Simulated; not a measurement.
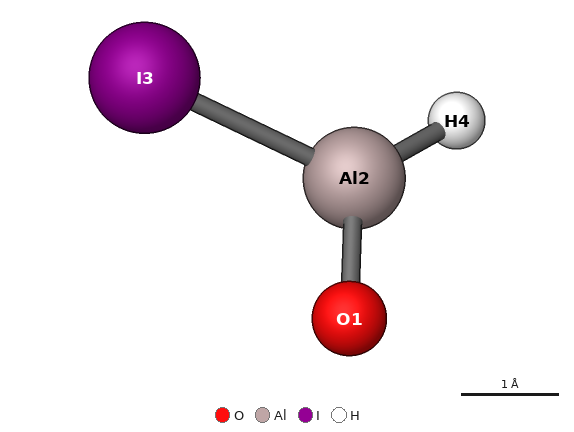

The view is orthographic, and the bar gives the scale. Charge 0, doublet. The geometry was computed by an optimisation with PBE-D4/def2-SVP. No frequency run is at hand to confirm it as a minimum.

Write Cartesian coordinates in Å in the frame of the picture: x to the right, y up, z towards the viewer, origin at the mean of the atomic positions.

```xyz
4
AlHIO
O    0.24  -1.50   0.77
Al   0.29  -0.05  -0.15
I   -1.88   0.99   0.54
H    1.35   0.55  -1.16
```

Timing: the calculation behind this (4 atoms in its input) needed 19 s (wall time) on 2 threads of Arm Neoverse V2. The host was shared with other jobs. The program was a development build.
